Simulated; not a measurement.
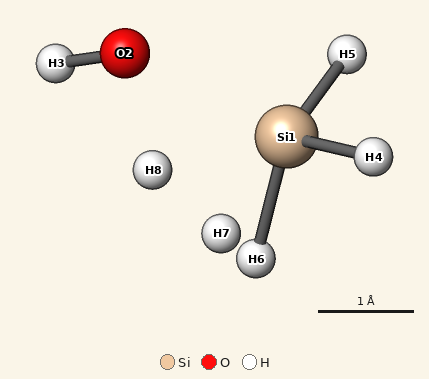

**Figure 1.** The structure as given in the input (ball-and-stick view, seen at a tilt; atoms are numbered from 1 in the order of the input). Bond lengths as drawn: H–O 1.01 Å and H–Si 1.46 Å.

## Geometry relaxation of SiH$_{6}$O (part 1 of 2)

System: SiH$_{6}$O.
Method: RKS PBE0/def2-SVP.

The input holds or restrains some coordinates. It belongs to a series of runs on one base structure; here: pulled along the bonds that form and break, towards end B. Figures and captions count atoms from 1; the log counts them from 0 in places.

### What the program printed
```
The last accepted step is kept in [file] (removed where the run ends without a failure and the disk answers)
Engine: dft, aarch64-unknown-linux-gnu
Functional definition: PBE0
  parameter a = 0.25
  parameter kappa = 0.804
  parameter beta = 0.06672455060314922
  exchange = (1 - a)*pbe_x(kappa = kappa, mu = beta*pi^2/3) + a*exact_x
  correlation = pbe_c(beta = beta)
647 factors; integrals over basis functions are off by at most 3.4e-4 eV
mean field evaluation 1: about -10006.6352 eV, gradient 4.1e1 eV
mean field evaluation 2: about -9996.9551 eV, gradient 8.1e1 eV
mean field evaluation 4: about -10009.7443 eV, gradient 1.2e0 eV
mean field evaluation 8: about -10009.7497 eV, gradient 6.8e-3 eV
mean field -10009.74967994 eV, -367.8515158857 hartree, gradient 2.3e-5 eV, S^2 0.000000; 0 other end points of the search recorded, 0 dependent functions left out
the calculation of the forces begins
reference -10009.74970251 eV, -367.8515167152 hartree; 14, 14 occupied and 48, 48 virtual orbitals, 647 factors
relax step   1: F+E_penalty+E_count = -10009.74967994 eV  Δ(F+E_penalty+E_count) = +0.000e0 eV  max|allowed force component| = 2.639e0 eV/Å  E_restraint = 26.14198653 eV  max|allowed force component, restraints' pulls added| = 2.718e1 eV/Å  Δτ_max = 0.0000 Å  (21 SCF iters, accepted)
  distance Si 0 - H 6 = 1.7600 Å
  distance H 7 - O 1 = 1.4219 Å
  distance Si 0 - O 1 = 2.0300 Å
  distance H 7 - H 6 = 0.9879 Å
these checks for a lower state are left out or cut short: starts, cluster_reference, orbital_swaps, neighbouring_geometries, increment
647 factors; integrals over basis functions are off by at most 4.8e-4 eV
mean field evaluation 16: about -10008.7086 eV, gradient 1.3e-2 eV
mean field -10008.70835347 eV, -367.8132478439 hartree, gradient 2.0e-5 eV, S^2 0.000000; 0 other end points of the search recorded, 0 dependent functions left out
[... from here on the field's lines of each further geometry are left out, up to the last ...]
relax step   2: F+E_penalty+E_count = -10008.70835347 eV  Δ(F+E_penalty+E_count) = +1.041e0 eV  max|allowed force component| = 2.697e0 eV/Å  E_restraint = 11.85210403 eV  max|allowed force component, restraints' pulls added| = 1.792e1 eV/Å  Δτ_max = 0.1949 Å  (27 SCF iters, accepted)
relax step   3: F+E_penalty+E_count = -10008.75653099 eV  Δ(F+E_penalty+E_count) = -4.818e-2 eV  max|allowed force component| = 2.307e0 eV/Å  E_restraint = 3.55863528 eV  max|allowed force component, restraints' pulls added| = 9.548e0 eV/Å  Δτ_max = 0.1948 Å  (27 SCF iters, accepted)
relax step   4: F+E_penalty+E_count = -10009.50711236 eV  Δ(F+E_penalty+E_count) = -7.506e-1 eV  max|allowed force component| = 2.169e0 eV/Å  E_restraint = 0.33829133 eV  max|allowed force component, restraints' pulls added| = 4.297e0 eV/Å  Δτ_max = 0.1943 Å  (26 SCF iters, accepted)
relax step   5: F+E_penalty+E_count = -10010.46619668 eV  Δ(F+E_penalty+E_count) = -9.591e-1 eV  max|allowed force component| = 1.722e0 eV/Å  E_restraint = 0.05485857 eV  max|allowed force component, restraints' pulls added| = 1.323e0 eV/Å  Δτ_max = 0.1948 Å  (25 SCF iters, accepted)
relax step   6: F+E_penalty+E_count = -10011.18673167 eV  Δ(F+E_penalty+E_count) = -7.205e-1 eV  max|allowed force component| = 1.071e0 eV/Å  E_restraint = 0.01294962 eV  max|allowed force component, restraints' pulls added| = 7.416e-1 eV/Å  Δτ_max = 0.1976 Å  (24 SCF iters, accepted)
relax step   7: F+E_penalty+E_count = -10011.60257917 eV  Δ(F+E_penalty+E_count) = -4.158e-1 eV  max|allowed force component| = 1.360e0 eV/Å  E_restraint = 0.01089617 eV  max|allowed force component, restraints' pulls added| = 1.008e0 eV/Å  Δτ_max = 0.1950 Å  (25 SCF iters, accepted)
relax step   8: F+E_penalty+E_count = -10011.73626571 eV  Δ(F+E_penalty+E_count) = -1.337e-1 eV  max|allowed force component| = 8.175e-1 eV/Å  E_restraint = 0.02037620 eV  max|allowed force component, restraints' pulls added| = 1.391e-1 eV/Å  Δτ_max = 0.1998 Å  (23 SCF iters, accepted)
relax step   9: F+E_penalty+E_count = -10011.74128657 eV  Δ(F+E_penalty+E_count) = -5.021e-3 eV  max|allowed force component| = 1.217e0 eV/Å  E_restraint = 0.02168005 eV  max|allowed force component, restraints' pulls added| = 1.404e0 eV/Å  Δτ_max = 0.1949 Å  (24 SCF iters, accepted)
relax step  10: F+E_penalty+E_count = -10011.74960742 eV  Δ(F+E_penalty+E_count) = -8.321e-3 eV  max|allowed force component| = 1.395e0 eV/Å  E_restraint = 0.02155685 eV  max|allowed force component, restraints' pulls added| = 1.561e0 eV/Å  Δτ_max = 0.1947 Å  (24 SCF iters, accepted)
relax step  11: F+E_penalty+E_count = -10011.85239772 eV  Δ(F+E_penalty+E_count) = -1.028e-1 eV  max|allowed force component| = 8.860e-1 eV/Å  E_restraint = 0.01790767 eV  max|allowed force component, restraints' pulls added| = 2.938e-1 eV/Å  Δτ_max = 0.2000 Å  (24 SCF iters, accepted)
relax step  12: F+E_penalty+E_count = -10011.90610149 eV  Δ(F+E_penalty+E_count) = -5.370e-2 eV  max|allowed force component| = 8.015e-1 eV/Å  E_restraint = 0.01445043 eV  max|allowed force component, restraints' pulls added| = 2.260e-1 eV/Å  Δτ_max = 0.2000 Å  (24 SCF iters, accepted)
relax step  13: F+E_penalty+E_count = -10011.93646574 eV  Δ(F+E_penalty+E_count) = -3.036e-2 eV  max|allowed force component| = 8.695e-1 eV/Å  E_restraint = 0.01470277 eV  max|allowed force component, restraints' pulls added| = 1.121e-1 eV/Å  Δτ_max = 0.1999 Å  (24 SCF iters, accepted)
relax step  14: F+E_penalty+E_count = -10011.92182348 eV  Δ(F+E_penalty+E_count) = +1.464e-2 eV  max|allowed force component| = 1.358e0 eV/Å  E_restraint = 0.01171610 eV  max|allowed force component, restraints' pulls added| = 1.062e0 eV/Å  Δτ_max = 0.1942 Å  (24 SCF iters, rejected (line search))
relax step  15: F+E_penalty+E_count = -10011.94357949 eV  Δ(F+E_penalty+E_count) = -7.114e-3 eV  max|allowed force component| = 7.838e-1 eV/Å  E_restraint = 0.01514453 eV  max|allowed force component, restraints' pulls added| = 3.502e-1 eV/Å  Δτ_max = 0.0945 Å  (22 SCF iters, accepted)
the calculation of the forces begins
reference -10011.95331532 eV, -367.9324979924 hartree; 14, 14 occupied and 48, 48 virtual orbitals, 647 factors
relax step  16: F+E_penalty+E_count = -10011.95329228 eV  Δ(F+E_penalty+E_count) = -9.713e-3 eV  max|allowed force component| = 8.156e-1 eV/Å  E_restraint = 0.01534421 eV  max|allowed force component, restraints' pulls added| = 1.183e-1 eV/Å  Δτ_max = 0.1000 Å  (22 SCF iters, accepted)
```

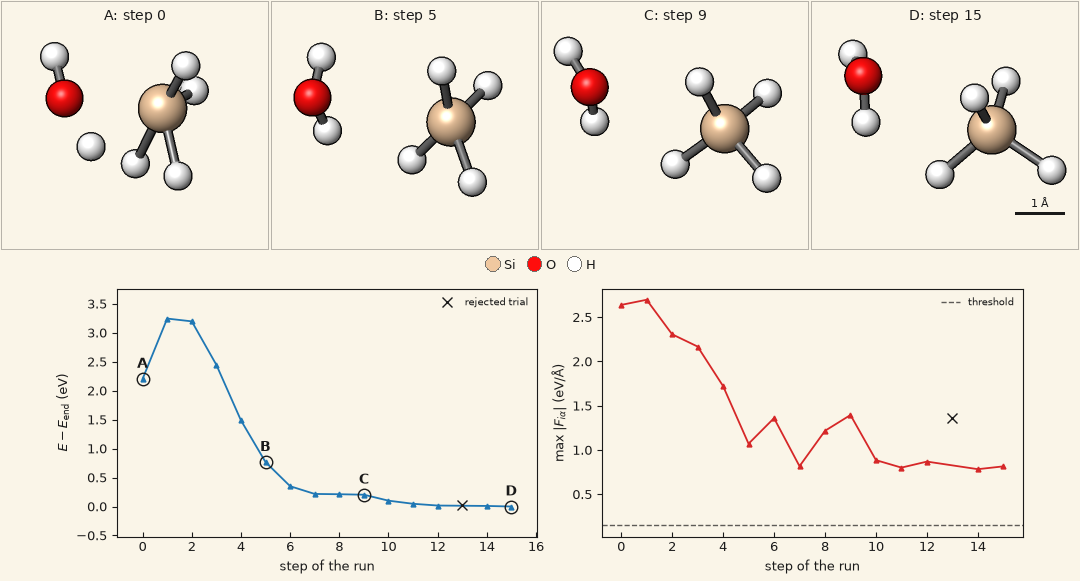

**Figure 2.** Frames of the restrained relaxation (ball-and-stick view, seen at a tilt) above the curves, on which the letters mark them (the first geometry is step 0 here and step 1 in the log).

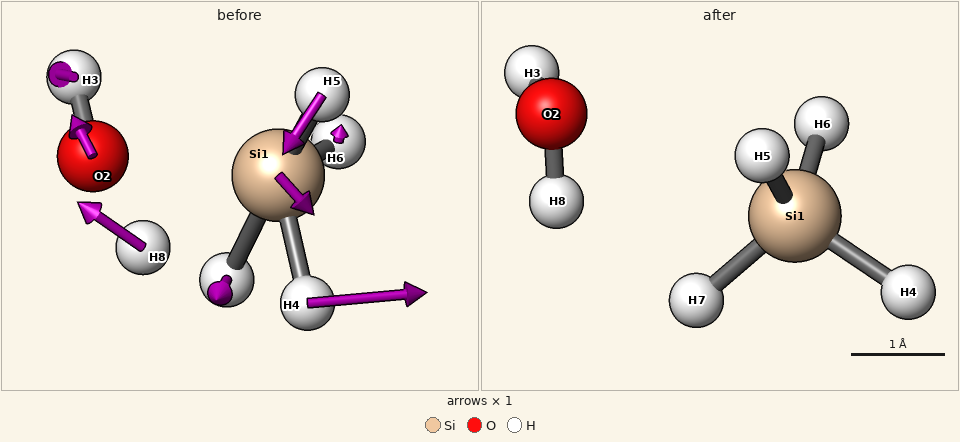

**Figure 3.** Before (left) and after (right) the restrained relaxation, at one scale (ball-and-stick view, seen at a tilt). The pink arrows give the displacements, at true length. The atom that moves furthest after the best rigid fit is H4 (1.33 Å). Largest moves by element: H 1.33 Å, Si 0.60 Å, O 0.58 Å. Among the contacts that change: O2–H8 1.422 → 0.982 Å, Si1–H7 1.760 → 1.474 Å, O2–H3 1.010 → 0.967 Å, Si1–H4 1.460 → 1.496 Å. New bonds form: O2–H8 (1.42 → 0.98 Å). Among the angles that change: H5–Si1–H7 176.6° → 111.1°, H4–Si1–H7 67.2° → 107.0°, H6–Si1–H7 72.8° → 110.0°. Over 15 geometry steps the energy falls by 2.204 eV. The largest force component goes from 2.6 to 0.82 eV/Å. The line search rejected the trial step at point 13 (counted from 0) and went back. (Atoms are counted from 1 in the order of the input.)

```
  distance Si 0 - H 6 = 1.4744 Å
  distance H 7 - O 1 = 0.9822 Å
  distance Si 0 - O 1 = 2.8830 Å
  distance H 7 - H 6 = 1.8655 Å
647 factors; integrals over basis functions are off by at most 7.1e-4 eV
mean field -10011.95329228 eV, -367.9324971456 hartree, gradient 3.4e-5 eV, S^2 0.000000; 1 other end points of the search recorded, 0 dependent functions left out
the calculation of the forces begins
reference -10011.95331532 eV, -367.9324979924 hartree; 14, 14 occupied and 48, 48 virtual orbitals, 647 factors
Total energy: -10011.95331532 eV, -367.9324979924 hartree
Atom 0 at     0.377664    -0.222548    -0.421441 Å, force    -0.250360     0.167940    -0.374457 eV/Å
Atom 1 at    -0.493439    -0.150545     2.325832 Å, force     0.585301    -0.488393     0.081805 eV/Å
Atom 2 at    -1.096722    -0.835283     2.645900 Å, force     0.118283     0.091656    -0.099448 eV/Å
Atom 3 at     1.093937    -0.295439    -1.733053 Å, force     0.005812    -0.007369    -0.024335 eV/Å
Atom 4 at     0.089113     1.203290    -0.114217 Å, force     0.005985     0.001664    -0.007696 eV/Å
Atom 5 at    -0.870811    -1.030921    -0.532279 Å, force     0.003194     0.007208     0.012659 eV/Å
Atom 6 at     1.271957    -0.813866     0.590771 Å, force     0.347408    -0.190492     0.149400 eV/Å
Atom 7 at     0.358701    -0.624088     2.206387 Å, force    -0.815622     0.417786     0.262071 eV/Å
Dipole moment:    -0.007648    -0.352182     0.181897 e Å
```

### Trajectory as extended XYZ (Å, eV, eV/Å), 16 frames, from step=1 to step=16
```
8
Properties=species:S:1:pos:R:3:forces:R:3 step=1 energy=-10009.74968
Si    0.0000    0.0000    0.0000    0.4581  -0.6457   2.5528
O     0.0000    0.0000    2.0300   -2.1070   0.3724  -1.8547
H    -0.9095   -0.2814    2.3671    1.6365   0.5956  -0.6543
H     1.3768    0.0000   -0.4862    0.3931   0.7867  -0.5850
H    -0.6877    1.1914   -0.4862   -0.5241   0.8203   0.3550
H    -0.6877   -1.1914   -0.4862   -0.7108  -0.1860  -0.4522
H     0.9186   -1.3949    0.5550    0.4620  -0.8126   2.6387
H     0.7199   -1.0931    1.4744    0.3922  -0.9307  -2.0002
8
Properties=species:S:1:pos:R:3:forces:R:3 step=2 energy=-10008.70835
Si    0.0350   -0.0508   -0.1081    0.5765  -0.5862   1.9459
O     0.0252   -0.0406    2.1531    0.0863  -0.9509  -2.4585
H    -0.9082   -0.2803    2.3694    0.9447  -0.1144  -0.0747
H     1.3960    0.0082   -0.5015    1.2260   1.1092  -1.4514
H    -0.6898    1.1942   -0.4822   -0.3068   0.4251   0.8038
H    -0.7011   -1.2051   -0.4992   -1.3142  -0.6108  -1.1205
H     0.9173   -1.3943    0.4026    0.0334  -0.3448   2.6968
H     0.6560   -1.0007    1.6337   -1.2460   1.0726  -0.3414
8
Properties=species:S:1:pos:R:3:forces:R:3 step=3 energy=-10008.75653
Si    0.0768   -0.1084   -0.2381    0.0380  -0.0688   1.1571
O     0.0594   -0.0872    2.2690    0.5331  -1.3148  -1.6871
H    -0.9000   -0.2894    2.3736    1.0873  -0.3525  -0.0671
H     1.4246    0.0270   -0.5335    2.0510   1.2842  -2.1683
H    -0.6906    1.1945   -0.4655    0.0993  -0.2178   1.1035
H    -0.7265   -1.2196   -0.5238   -1.7748  -1.0153  -1.7739
H     0.9046   -1.3801    0.2990   -0.1981  -0.0681   2.3073
H     0.5820   -0.9061    1.7871   -1.8358   1.7531   1.1287
8
Properties=species:S:1:pos:R:3:forces:R:3 step=4 energy=-10009.50711
Si    0.1219   -0.1746   -0.3645   -0.1972   0.3056   0.7548
O     0.0759   -0.1100    2.4056   -0.9051   0.9288   0.2658
H    -0.8799   -0.3047    2.3794    0.6678  -0.1367   0.0761
H     1.4936    0.0768   -0.6412    1.2122   0.9725  -2.1264
H    -0.6757    1.1680   -0.4101    0.4886  -0.8104   0.9692
H    -0.7919   -1.2496   -0.6155   -1.2116  -0.5120  -1.8486
H     0.8744   -1.3460    0.2629   -0.1759  -0.0169   2.1687
H     0.5121   -0.8294    1.9513    0.1211  -0.7308  -0.2595
8
Properties=species:S:1:pos:R:3:forces:R:3 step=5 energy=-10010.46620
Si    0.1518   -0.2144   -0.3704    0.2501  -0.2359  -0.2039
O     0.0495   -0.0789    2.4810    0.0061  -0.0461  -0.2095
H    -0.8876   -0.3035    2.4003    0.1663  -0.0980   0.1156
H     1.5342    0.1372   -0.8219   -0.3043   0.3218  -1.3229
H    -0.6328    1.0984   -0.3248    0.3511  -0.5461   0.8459
H    -0.8504   -1.2551   -0.7764   -0.0857   0.3631  -1.2124
H     0.8536   -1.3313    0.3269   -0.1109   0.0463   1.7224
H     0.5120   -0.8219    2.0531   -0.2727   0.1948   0.2648
```

Run time: the PBE0/def2-SVP relaxation behind this (8 atoms in its input) took 25 s of wall time on one thread of Arm Neoverse V1, with a peak memory of 0.11 GiB. The command was `dft run input.yaml --threads 1 --pin off --max-ram 2048MiB --backend cpu --events-out ev --progress --plain --runs-dir out`. The host was shared, and the program was a development build.
